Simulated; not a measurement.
**Ligand exchange: SiH3I + C2H6S → SiH3(SH) + C2H5I**

Species: SiH3I `[SiH3]I`, singlet; C2H6S (ethanethiol) `CCS`, singlet; SiH3(SH) (sulfanylsilane), singlet; C2H5I (iodoethane) `CCI`, singlet. The partners trade I for SH: Si–I and C–SH bonds give way to Si–SH and C–I.

Shapes, held fixed at every level: PBE0-D4/def2-TZVP. Flexible molecules stand in one conformer, not always the lowest. Programs: an electronic-structure code. The zero-point and thermal change to 298 K, harmonic and unscaled (PBE0-D4/def2-TZVP), is -1.4 kJ/mol.

```tsv
level	kind	ΔH(298 K) (kJ/mol)	less CCSD(T)/def2-TZVPP	core time (sum over the molecules)
HF/def2-SVP	Hartree–Fock	+27.0	+13.0	–
SPW92/def2-TZVPP	LDA	+19.9	+5.9	11 s
B3LYP-D4/def2-TZVPP	global hybrid	+16.2	+2.2	24 s
PBE0-D4/def2-TZVPP	global hybrid	+20.4	+6.4	20 s
MP2/def2-TZVPP	perturbation theory	+15.4	+1.4	–
CCSD(T)/def2-SVP	coupled cluster or CI	+23.6	+9.6	15 s
CCSD(T)/def2-TZVPP	coupled cluster or CI	+14.0	0.0	4.4 min
```

The highest level, CCSD(T)/def2-TZVPP, gives ΔH(298 K) = +14.0 kJ/mol; the levels span +14.0 to +27.0. The column of differences is taken from that level and isn't an error. No measured value is set beside it here. For atoms past krypton def2 sets carry core potentials with scalar relativity. Correlated rows may include outer-core shells of I, which these sets cover unevenly. Core time is wall time times threads, on shared x86 and Arm servers, and rough.

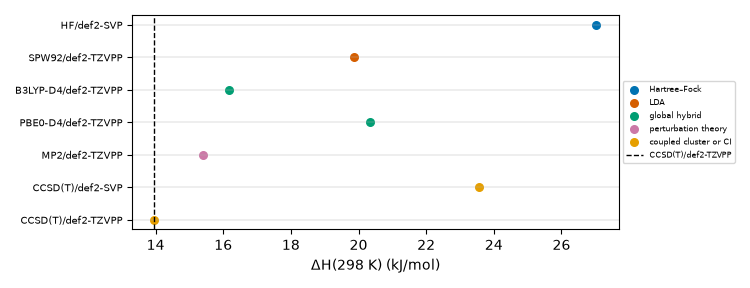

The values of the table, level by level.

Cost: 24 timed runs behind this (inputs of 5 to 9 atoms) took 0.45 to 51 s of wall time each (median 1.9 s), on 2 to 4 threads of Arm Neoverse V2 or Intel Xeon Platinum 8259CL (where recorded). Of these: CCSD(T)/def2-SVP single point (4 runs), 0.45 to 1.9 s each; PBE0-D4/def2-TZVP vibrational analysis (4 runs), 28 to 51 s each. This isn't a like-for-like benchmark. Some hosts were shared, and the program was a development build.
